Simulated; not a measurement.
Molecular dynamics, with input and output: BNH$_{6}$ClO$_{2}$F (part 1 of 2)

- system: BNH$_{6}$ClO$_{2}$F
- method: UKS PBE0/STO-3G

It belongs to a series of runs on one base structure; here: dynamics from the start.

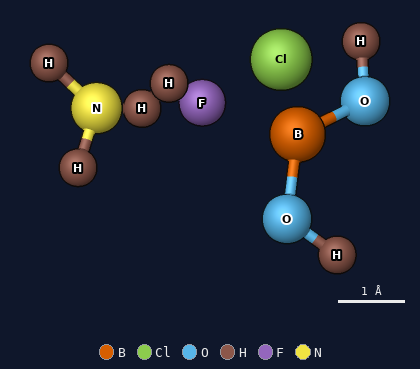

*The input geometry (ball-and-stick view, seen at a tilt).*

Bond lengths as drawn: B–O 1.34 Å, H–N 1.01 Å and H–O 0.95 to 0.96 Å.

Input
```yaml
crystal:
  periodic: [false, false, false]
  atoms:
    - { symbol: B, position_ang: [-0.3102, -1.1713, -0.4099] }
    - { symbol: Cl, position_ang: [1.7382, -0.4466, -0.457] }
    - { symbol: O, position_ang: [-0.5017, -1.9697, -1.4663] }
    - { symbol: O, position_ang: [-0.5778, -1.4838, 0.8704] }
    - { symbol: H, position_ang: [-0.5405, 1.1905, 0.0411] }
    - { symbol: F, position_ang: [-1.0086, 0.3358, -0.6707] }
    - { symbol: H, position_ang: [1.2728, 1.0155, 0.3961] }
    - { symbol: "N", position_ang: [0.335, 1.8837, 0.7708] }
    - { symbol: H, position_ang: [-0.3767, -1.588, -2.3318] }
    - { symbol: H, position_ang: [-0.7739, -2.4054, 1.0293] }
    - { symbol: H, position_ang: [0.1869, 1.8232, 1.7639] }
    - { symbol: H, position_ang: [0.5566, 2.816, 0.4642] }
magnetization:
  spin_polarized: true
basis:
  gaussian: { orbitals: STO-3G }
hamiltonian:
  xc: pbe0
md:
  timestep: 0.5
  n_steps: 150
  ensemble: nve
  temperature: 300.0
  initial_velocities: maxwell_boltzmann
  seed: 831568
```

Machine: 1 thread of Arm Neoverse N1, 16 GiB of memory available, shared host.

Launch command:
```bash
dft run input.yaml --threads 1 --pin off --max-ram 2048MiB --backend cpu --events-out ev --progress --plain --runs-dir out
```

Log
```
Engine: dft, aarch64-unknown-linux-gnu
Functional definition: PBE0
  parameter a = 0.25
  parameter kappa = 0.804
  parameter beta = 0.06672455060314922
  exchange = (1 - a)*pbe_x(kappa = kappa, mu = beta*pi^2/3) + a*exact_x
  correlation = pbe_c(beta = beta)
582 factors; integrals over basis functions are off by at most 2.9e-5 eV
mean field evaluation 1: about -21325.3899 eV, gradient 1.7e1 eV
mean field evaluation 2: about -21326.2000 eV, gradient 1.5e1 eV
mean field evaluation 4: about -21327.3550 eV, gradient 3.2e-1 eV
mean field evaluation 8: about -21327.3336 eV, gradient 4.9e-3 eV
mean field -21327.33364226 eV, -783.7650551669 hartree, gradient 1.9e-5 eV, S^2 0.000000; 0 other end points of the search recorded, 0 dependent functions left out
the calculation of the forces begins
reference -21327.33366266 eV, -783.7650559168 hartree; 30, 30 occupied and 10, 10 virtual orbitals, 582 factors
md step     0: t =     0.00 fs  T =   300.0 K  F+E_penalty+E_count = -21327.33364226 eV  E_kin = 0.387780 eV  conserved = -21326.94586226 eV  (24 SCF iters)
these checks for a lower state are left out or cut short: starts, cluster_reference, orbital_swaps, neighbouring_geometries, increment
582 factors; integrals over basis functions are off by at most 2.8e-5 eV
mean field evaluation 16: about -21327.3514 eV, gradient 3.6e-3 eV
mean field -21327.32857393 eV, -783.7648689095 hartree, gradient 9.6e-6 eV, S^2 0.000000; 0 other end points of the search recorded, 0 dependent functions left out
the calculation of the forces begins
reference -21327.32859435 eV, -783.7648696598 hartree; 30, 30 occupied and 10, 10 virtual orbitals, 582 factors
md step     1: t =     0.50 fs  T =   295.5 K  F+E_penalty+E_count = -21327.32857393 eV  E_kin = 0.381977 eV  conserved = -21326.94659687 eV  (27 SCF iters)
[... from here on the SCF iterations and repeated set-up lines of each step are left out, up to the last step ...]
md step     2: t =     1.00 fs  T =   351.5 K  F+E_penalty+E_count = -21327.40353475 eV  E_kin = 0.454329 eV  conserved = -21326.94920611 eV  (27 SCF iters)
md step     3: t =     1.50 fs  T =   438.6 K  F+E_penalty+E_count = -21327.51868068 eV  E_kin = 0.566928 eV  conserved = -21326.95175268 eV  (27 SCF iters)
md step     4: t =     2.00 fs  T =   526.8 K  F+E_penalty+E_count = -21327.63387578 eV  E_kin = 0.681001 eV  conserved = -21326.95287457 eV  (27 SCF iters)
md step     5: t =     2.50 fs  T =   601.4 K  F+E_penalty+E_count = -21327.72985214 eV  E_kin = 0.777314 eV  conserved = -21326.95253836 eV  (27 SCF iters)
md step     6: t =     3.00 fs  T =   664.1 K  F+E_penalty+E_count = -21327.81001335 eV  E_kin = 0.858372 eV  conserved = -21326.95164101 eV  (26 SCF iters)
md step     7: t =     3.50 fs  T =   724.4 K  F+E_penalty+E_count = -21327.88772551 eV  E_kin = 0.936412 eV  conserved = -21326.95131313 eV  (26 SCF iters)
md step     8: t =     4.00 fs  T =   786.9 K  F+E_penalty+E_count = -21327.96958272 eV  E_kin = 1.017190 eV  conserved = -21326.95239305 eV  (26 SCF iters)
md step     9: t =     4.50 fs  T =   842.0 K  F+E_penalty+E_count = -21328.04331035 eV  E_kin = 1.088364 eV  conserved = -21326.95494620 eV  (27 SCF iters)
md step    10: t =     5.00 fs  T =   866.9 K  F+E_penalty+E_count = -21328.07816448 eV  E_kin = 1.120560 eV  conserved = -21326.95760409 eV  (26 SCF iters)
md step    11: t =     5.50 fs  T =   842.7 K  F+E_penalty+E_count = -21328.04666168 eV  E_kin = 1.089218 eV  conserved = -21326.95744391 eV  (26 SCF iters)
md step    12: t =     6.00 fs  T =   783.6 K  F+E_penalty+E_count = -21327.96546701 eV  E_kin = 1.012835 eV  conserved = -21326.95263226 eV  (26 SCF iters)
md step    13: t =     6.50 fs  T =   747.7 K  F+E_penalty+E_count = -21327.91385984 eV  E_kin = 0.966488 eV  conserved = -21326.94737180 eV  (26 SCF iters)
md step    14: t =     7.00 fs  T =   789.1 K  F+E_penalty+E_count = -21327.96893112 eV  E_kin = 1.020020 eV  conserved = -21326.94891063 eV  (26 SCF iters)
md step    15: t =     7.50 fs  T =   892.7 K  F+E_penalty+E_count = -21328.10947146 eV  E_kin = 1.153899 eV  conserved = -21326.95557204 eV  (26 SCF iters)
md step    16: t =     8.00 fs  T =   990.3 K  F+E_penalty+E_count = -21328.23918423 eV  E_kin = 1.280070 eV  conserved = -21326.95911456 eV  (24 SCF iters)
md step    17: t =     8.50 fs  T =  1037.2 K  F+E_penalty+E_count = -21328.29807884 eV  E_kin = 1.340654 eV  conserved = -21326.95742513 eV  (26 SCF iters)
md step    18: t =     9.00 fs  T =  1039.8 K  F+E_penalty+E_count = -21328.29853830 eV  E_kin = 1.344010 eV  conserved = -21326.95452794 eV  (23 SCF iters)
md step    19: t =     9.50 fs  T =  1021.7 K  F+E_penalty+E_count = -21328.27430430 eV  E_kin = 1.320696 eV  conserved = -21326.95360858 eV  (26 SCF iters)
md step    20: t =    10.00 fs  T =   990.4 K  F+E_penalty+E_count = -21328.23463113 eV  E_kin = 1.280248 eV  conserved = -21326.95438356 eV  (26 SCF iters)
md step    21: t =    10.50 fs  T =   936.8 K  F+E_penalty+E_count = -21328.16582484 eV  E_kin = 1.210907 eV  conserved = -21326.95491795 eV  (26 SCF iters)
md step    22: t =    11.00 fs  T =   854.1 K  F+E_penalty+E_count = -21328.05801743 eV  E_kin = 1.104009 eV  conserved = -21326.95400806 eV  (26 SCF iters)
md step    23: t =    11.50 fs  T =   751.5 K  F+E_penalty+E_count = -21327.92318845 eV  E_kin = 0.971332 eV  conserved = -21326.95185605 eV  (26 SCF iters)
md step    24: t =    12.00 fs  T =   652.6 K  F+E_penalty+E_count = -21327.79294449 eV  E_kin = 0.843537 eV  conserved = -21326.94940785 eV  (26 SCF iters)
md step    25: t =    12.50 fs  T =   585.5 K  F+E_penalty+E_count = -21327.70445779 eV  E_kin = 0.756867 eV  conserved = -21326.94759111 eV  (27 SCF iters)
md step    26: t =    13.00 fs  T =   571.6 K  F+E_penalty+E_count = -21327.68584078 eV  E_kin = 0.738833 eV  conserved = -21326.94700802 eV  (27 SCF iters)
md step    27: t =    13.50 fs  T =   617.6 K  F+E_penalty+E_count = -21327.74622628 eV  E_kin = 0.798271 eV  conserved = -21326.94795562 eV  (26 SCF iters)
md step    28: t =    14.00 fs  T =   712.1 K  F+E_penalty+E_count = -21327.87095472 eV  E_kin = 0.920479 eV  conserved = -21326.95047533 eV  (26 SCF iters)
md step    29: t =    14.50 fs  T =   825.6 K  F+E_penalty+E_count = -21328.02145218 eV  E_kin = 1.067187 eV  conserved = -21326.95426497 eV  (26 SCF iters)
md step    30: t =    15.00 fs  T =   915.0 K  F+E_penalty+E_count = -21328.14120041 eV  E_kin = 1.182789 eV  conserved = -21326.95841103 eV  (26 SCF iters)
md step    31: t =    15.50 fs  T =   936.4 K  F+E_penalty+E_count = -21328.17146559 eV  E_kin = 1.210346 eV  conserved = -21326.96111951 eV  (26 SCF iters)
md step    32: t =    16.00 fs  T =   866.1 K  F+E_penalty+E_count = -21328.07954630 eV  E_kin = 1.119483 eV  conserved = -21326.96006315 eV  (26 SCF iters)
md step    33: t =    16.50 fs  T =   725.5 K  F+E_penalty+E_count = -21327.89202286 eV  E_kin = 0.937757 eV  conserved = -21326.95426580 eV  (26 SCF iters)
md step    34: t =    17.00 fs  T =   586.0 K  F+E_penalty+E_count = -21327.70421168 eV  E_kin = 0.757461 eV  conserved = -21326.94675018 eV  (25 SCF iters)
md step    35: t =    17.50 fs  T =   532.5 K  F+E_penalty+E_count = -21327.63171485 eV  E_kin = 0.688265 eV  conserved = -21326.94345020 eV  (26 SCF iters)
md step    36: t =    18.00 fs  T =   602.0 K  F+E_penalty+E_count = -21327.72505918 eV  E_kin = 0.778130 eV  conserved = -21326.94692920 eV  (24 SCF iters)
md step    37: t =    18.50 fs  T =   757.2 K  F+E_penalty+E_count = -21327.93258700 eV  E_kin = 0.978729 eV  conserved = -21326.95385769 eV  (26 SCF iters)
md step    38: t =    19.00 fs  T =   918.0 K  F+E_penalty+E_count = -21328.14618320 eV  E_kin = 1.186636 eV  conserved = -21326.95954705 eV  (26 SCF iters)
md step    39: t =    19.50 fs  T =  1013.4 K  F+E_penalty+E_count = -21328.27150713 eV  E_kin = 1.309981 eV  conserved = -21326.96152624 eV  (26 SCF iters)
md step    40: t =    20.00 fs  T =  1012.8 K  F+E_penalty+E_count = -21328.26897372 eV  E_kin = 1.309204 eV  conserved = -21326.95976999 eV  (26 SCF iters)
md step    41: t =    20.50 fs  T =   929.5 K  F+E_penalty+E_count = -21328.15727451 eV  E_kin = 1.201458 eV  conserved = -21326.95581610 eV  (26 SCF iters)
md step    42: t =    21.00 fs  T =   804.7 K  F+E_penalty+E_count = -21327.99168924 eV  E_kin = 1.040101 eV  conserved = -21326.95158830 eV  (26 SCF iters)
md step    43: t =    21.50 fs  T =   685.7 K  F+E_penalty+E_count = -21327.83486577 eV  E_kin = 0.886379 eV  conserved = -21326.94848678 eV  (27 SCF iters)
md step    44: t =    22.00 fs  T =   609.0 K  F+E_penalty+E_count = -21327.73429667 eV  E_kin = 0.787190 eV  conserved = -21326.94710626 eV  (27 SCF iters)
md step    45: t =    22.50 fs  T =   591.2 K  F+E_penalty+E_count = -21327.71164398 eV  E_kin = 0.764214 eV  conserved = -21326.94743032 eV  (27 SCF iters)
md step    46: t =    23.00 fs  T =   628.8 K  F+E_penalty+E_count = -21327.76192297 eV  E_kin = 0.812824 eV  conserved = -21326.94909903 eV  (27 SCF iters)
md step    47: t =    23.50 fs  T =   701.9 K  F+E_penalty+E_count = -21327.85885865 eV  E_kin = 0.907329 eV  conserved = -21326.95152917 eV  (27 SCF iters)
md step    48: t =    24.00 fs  T =   781.7 K  F+E_penalty+E_count = -21327.96440585 eV  E_kin = 1.010484 eV  conserved = -21326.95392209 eV  (27 SCF iters)
md step    49: t =    24.50 fs  T =   840.4 K  F+E_penalty+E_count = -21328.04169313 eV  E_kin = 1.086297 eV  conserved = -21326.95539638 eV  (27 SCF iters)
md step    50: t =    25.00 fs  T =   861.4 K  F+E_penalty+E_count = -21328.06881263 eV  E_kin = 1.113423 eV  conserved = -21326.95538944 eV  (26 SCF iters)
md step    51: t =    25.50 fs  T =   845.7 K  F+E_penalty+E_count = -21328.04725674 eV  E_kin = 1.093168 eV  conserved = -21326.95408849 eV  (26 SCF iters)
md step    52: t =    26.00 fs  T =   809.7 K  F+E_penalty+E_count = -21327.99899446 eV  E_kin = 1.046662 eV  conserved = -21326.95233267 eV  (25 SCF iters)
md step    53: t =    26.50 fs  T =   775.7 K  F+E_penalty+E_count = -21327.95370073 eV  E_kin = 1.002680 eV  conserved = -21326.95102111 eV  (26 SCF iters)
md step    54: t =    27.00 fs  T =   760.9 K  F+E_penalty+E_count = -21327.93432543 eV  E_kin = 0.983512 eV  conserved = -21326.95081309 eV  (25 SCF iters)
md step    55: t =    27.50 fs  T =   769.0 K  F+E_penalty+E_count = -21327.94609524 eV  E_kin = 0.994048 eV  conserved = -21326.95204754 eV  (24 SCF iters)
md step    56: t =    28.00 fs  T =   787.3 K  F+E_penalty+E_count = -21327.97179870 eV  E_kin = 1.017670 eV  conserved = -21326.95412865 eV  (26 SCF iters)
md step    57: t =    28.50 fs  T =   793.7 K  F+E_penalty+E_count = -21327.98138822 eV  E_kin = 1.025942 eV  conserved = -21326.95544646 eV  (26 SCF iters)
md step    58: t =    29.00 fs  T =   774.0 K  F+E_penalty+E_count = -21327.95531691 eV  E_kin = 1.000431 eV  conserved = -21326.95488620 eV  (25 SCF iters)
md step    59: t =    29.50 fs  T =   733.0 K  F+E_penalty+E_count = -21327.90057002 eV  E_kin = 0.947483 eV  conserved = -21326.95308750 eV  (26 SCF iters)
md step    60: t =    30.00 fs  T =   689.0 K  F+E_penalty+E_count = -21327.84223921 eV  E_kin = 0.890627 eV  conserved = -21326.95161245 eV  (26 SCF iters)
md step    61: t =    30.50 fs  T =   657.9 K  F+E_penalty+E_count = -21327.80164385 eV  E_kin = 0.850398 eV  conserved = -21326.95124567 eV  (26 SCF iters)
md step    62: t =    31.00 fs  T =   644.3 K  F+E_penalty+E_count = -21327.78439078 eV  E_kin = 0.832784 eV  conserved = -21326.95160686 eV  (26 SCF iters)
md step    63: t =    31.50 fs  T =   644.3 K  F+E_penalty+E_count = -21327.78483786 eV  E_kin = 0.832799 eV  conserved = -21326.95203850 eV  (26 SCF iters)
md step    64: t =    32.00 fs  T =   652.4 K  F+E_penalty+E_count = -21327.79551053 eV  E_kin = 0.843246 eV  conserved = -21326.95226484 eV  (26 SCF iters)
md step    65: t =    32.50 fs  T =   665.1 K  F+E_penalty+E_count = -21327.81198646 eV  E_kin = 0.859752 eV  conserved = -21326.95223469 eV  (26 SCF iters)
md step    66: t =    33.00 fs  T =   682.7 K  F+E_penalty+E_count = -21327.83435100 eV  E_kin = 0.882480 eV  conserved = -21326.95187111 eV  (26 SCF iters)
md step    67: t =    33.50 fs  T =   709.0 K  F+E_penalty+E_count = -21327.86788002 eV  E_kin = 0.916507 eV  conserved = -21326.95137265 eV  (26 SCF iters)
md step    68: t =    34.00 fs  T =   748.5 K  F+E_penalty+E_count = -21327.91903350 eV  E_kin = 0.967530 eV  conserved = -21326.95150303 eV  (25 SCF iters)
md step    69: t =    34.50 fs  T =   797.9 K  F+E_penalty+E_count = -21327.98413836 eV  E_kin = 1.031301 eV  conserved = -21326.95283734 eV  (26 SCF iters)
md step    70: t =    35.00 fs  T =   841.2 K  F+E_penalty+E_count = -21328.04194791 eV  E_kin = 1.087276 eV  conserved = -21326.95467236 eV  (26 SCF iters)
md step    71: t =    35.50 fs  T =   857.9 K  F+E_penalty+E_count = -21328.06436681 eV  E_kin = 1.108875 eV  conserved = -21326.95549172 eV  (26 SCF iters)
md step    72: t =    36.00 fs  T =   838.3 K  F+E_penalty+E_count = -21328.03826943 eV  E_kin = 1.083610 eV  conserved = -21326.95465928 eV  (26 SCF iters)
md step    73: t =    36.50 fs  T =   790.6 K  F+E_penalty+E_count = -21327.97497052 eV  E_kin = 1.021948 eV  conserved = -21326.95302241 eV  (26 SCF iters)
md step    74: t =    37.00 fs  T =   732.6 K  F+E_penalty+E_count = -21327.89866704 eV  E_kin = 0.946934 eV  conserved = -21326.95173350 eV  (25 SCF iters)
md step    75: t =    37.50 fs  T =   679.8 K  F+E_penalty+E_count = -21327.82976639 eV  E_kin = 0.878720 eV  conserved = -21326.95104604 eV  (26 SCF iters)
md step    76: t =    38.00 fs  T =   641.8 K  F+E_penalty+E_count = -21327.78012981 eV  E_kin = 0.829584 eV  conserved = -21326.95054581 eV  (26 SCF iters)
md step    77: t =    38.50 fs  T =   625.1 K  F+E_penalty+E_count = -21327.75804334 eV  E_kin = 0.807992 eV  conserved = -21326.95005152 eV  (26 SCF iters)
md step    78: t =    39.00 fs  T =   635.0 K  F+E_penalty+E_count = -21327.77068462 eV  E_kin = 0.820821 eV  conserved = -21326.94986362 eV  (26 SCF iters)
md step    79: t =    39.50 fs  T =   672.9 K  F+E_penalty+E_count = -21327.82011661 eV  E_kin = 0.869804 eV  conserved = -21326.95031230 eV  (25 SCF iters)
md step    80: t =    40.00 fs  T =   732.7 K  F+E_penalty+E_count = -21327.89845145 eV  E_kin = 0.947039 eV  conserved = -21326.95141274 eV  (26 SCF iters)
md step    81: t =    40.50 fs  T =   800.5 K  F+E_penalty+E_count = -21327.98752359 eV  E_kin = 1.034712 eV  conserved = -21326.95281199 eV  (26 SCF iters)
md step    82: t =    41.00 fs  T =   859.1 K  F+E_penalty+E_count = -21328.06440106 eV  E_kin = 1.110523 eV  conserved = -21326.95387846 eV  (26 SCF iters)
md step    83: t =    41.50 fs  T =   895.2 K  F+E_penalty+E_count = -21328.11117509 eV  E_kin = 1.157147 eV  conserved = -21326.95402771 eV  (26 SCF iters)
md step    84: t =    42.00 fs  T =   905.5 K  F+E_penalty+E_count = -21328.12370376 eV  E_kin = 1.170430 eV  conserved = -21326.95327365 eV  (26 SCF iters)
md step    85: t =    42.50 fs  T =   896.5 K  F+E_penalty+E_count = -21328.11129002 eV  E_kin = 1.158856 eV  conserved = -21326.95243386 eV  (26 SCF iters)
md step    86: t =    43.00 fs  T =   876.1 K  F+E_penalty+E_count = -21328.08491067 eV  E_kin = 1.132491 eV  conserved = -21326.95241987 eV  (26 SCF iters)
md step    87: t =    43.50 fs  T =   844.2 K  F+E_penalty+E_count = -21328.04442152 eV  E_kin = 1.091256 eV  conserved = -21326.95316524 eV  (26 SCF iters)
md step    88: t =    44.00 fs  T =   793.7 K  F+E_penalty+E_count = -21327.97953880 eV  E_kin = 1.025972 eV  conserved = -21326.95356724 eV  (26 SCF iters)
md step    89: t =    44.50 fs  T =   721.5 K  F+E_penalty+E_count = -21327.88532299 eV  E_kin = 0.932675 eV  conserved = -21326.95264844 eV  (26 SCF iters)
md step    90: t =    45.00 fs  T =   638.5 K  F+E_penalty+E_count = -21327.77592840 eV  E_kin = 0.825303 eV  conserved = -21326.95062584 eV  (26 SCF iters)
md step    91: t =    45.50 fs  T =   566.8 K  F+E_penalty+E_count = -21327.68141466 eV  E_kin = 0.732646 eV  conserved = -21326.94876900 eV  (26 SCF iters)
md step    92: t =    46.00 fs  T =   527.0 K  F+E_penalty+E_count = -21327.62945526 eV  E_kin = 0.681199 eV  conserved = -21326.94825640 eV  (27 SCF iters)
md step    93: t =    46.50 fs  T =   525.2 K  F+E_penalty+E_count = -21327.62813214 eV  E_kin = 0.678930 eV  conserved = -21326.94920208 eV  (26 SCF iters)
md step    94: t =    47.00 fs  T =   551.7 K  F+E_penalty+E_count = -21327.66387613 eV  E_kin = 0.713143 eV  conserved = -21326.95073342 eV  (26 SCF iters)
md step    95: t =    47.50 fs  T =   589.6 K  F+E_penalty+E_count = -21327.71389882 eV  E_kin = 0.762077 eV  conserved = -21326.95182149 eV  (27 SCF iters)
md step    96: t =    48.00 fs  T =   626.3 K  F+E_penalty+E_count = -21327.76147014 eV  E_kin = 0.809501 eV  conserved = -21326.95196916 eV  (27 SCF iters)
md step    97: t =    48.50 fs  T =   659.3 K  F+E_penalty+E_count = -21327.80361578 eV  E_kin = 0.852211 eV  conserved = -21326.95140470 eV  (26 SCF iters)
md step    98: t =    49.00 fs  T =   694.1 K  F+E_penalty+E_count = -21327.84802203 eV  E_kin = 0.897182 eV  conserved = -21326.95083955 eV  (26 SCF iters)
md step    99: t =    49.50 fs  T =   736.5 K  F+E_penalty+E_count = -21327.90283478 eV  E_kin = 0.951965 eV  conserved = -21326.95086980 eV  (26 SCF iters)
md step   100: t =    50.00 fs  T =   786.6 K  F+E_penalty+E_count = -21327.96816401 eV  E_kin = 1.016749 eV  conserved = -21326.95141532 eV  (26 SCF iters)
md step   101: t =    50.50 fs  T =   839.4 K  F+E_penalty+E_count = -21328.03694476 eV  E_kin = 1.085025 eV  conserved = -21326.95191986 eV  (25 SCF iters)
md step   102: t =    51.00 fs  T =   889.6 K  F+E_penalty+E_count = -21328.10209024 eV  E_kin = 1.149872 eV  conserved = -21326.95221802 eV  (25 SCF iters)
md step   103: t =    51.50 fs  T =   932.7 K  F+E_penalty+E_count = -21328.15842152 eV  E_kin = 1.205623 eV  conserved = -21326.95279837 eV  (25 SCF iters)
md step   104: t =    52.00 fs  T =   961.1 K  F+E_penalty+E_count = -21328.19629547 eV  E_kin = 1.242375 eV  conserved = -21326.95392044 eV  (25 SCF iters)
md step   105: t =    52.50 fs  T =   962.4 K  F+E_penalty+E_count = -21328.19885736 eV  E_kin = 1.243987 eV  conserved = -21326.95487037 eV  (26 SCF iters)
md step   106: t =    53.00 fs  T =   926.8 K  F+E_penalty+E_count = -21328.15259811 eV  E_kin = 1.198040 eV  conserved = -21326.95455784 eV  (26 SCF iters)
md step   107: t =    53.50 fs  T =   858.8 K  F+E_penalty+E_count = -21328.06284792 eV  E_kin = 1.110138 eV  conserved = -21326.95270970 eV  (26 SCF iters)
md step   108: t =    54.00 fs  T =   779.3 K  F+E_penalty+E_count = -21327.95756708 eV  E_kin = 1.007337 eV  conserved = -21326.95022977 eV  (26 SCF iters)
md step   109: t =    54.50 fs  T =   716.2 K  F+E_penalty+E_count = -21327.87421557 eV  E_kin = 0.925775 eV  conserved = -21326.94844041 eV  (26 SCF iters)
md step   110: t =    55.00 fs  T =   690.3 K  F+E_penalty+E_count = -21327.84032790 eV  E_kin = 0.892264 eV  conserved = -21326.94806359 eV  (27 SCF iters)
md step   111: t =    55.50 fs  T =   706.7 K  F+E_penalty+E_count = -21327.86240712 eV  E_kin = 0.913527 eV  conserved = -21326.94888052 eV  (28 SCF iters)
md step   112: t =    56.00 fs  T =   756.7 K  F+E_penalty+E_count = -21327.92835501 eV  E_kin = 0.978142 eV  conserved = -21326.95021307 eV  (26 SCF iters)
md step   113: t =    56.50 fs  T =   824.3 K  F+E_penalty+E_count = -21328.01704925 eV  E_kin = 1.065485 eV  conserved = -21326.95156405 eV  (26 SCF iters)
md step   114: t =    57.00 fs  T =   892.2 K  F+E_penalty+E_count = -21328.10604443 eV  E_kin = 1.153233 eV  conserved = -21326.95281156 eV  (25 SCF iters)
md step   115: t =    57.50 fs  T =   944.1 K  F+E_penalty+E_count = -21328.17432164 eV  E_kin = 1.220367 eV  conserved = -21326.95395459 eV  (26 SCF iters)
```

The PBE0/STO-3G dynamics run behind this (12 atoms in its input) took 17 min of wall time on one thread of Arm Neoverse N1. The machine was shared, so the time is rough. The program was a development build.
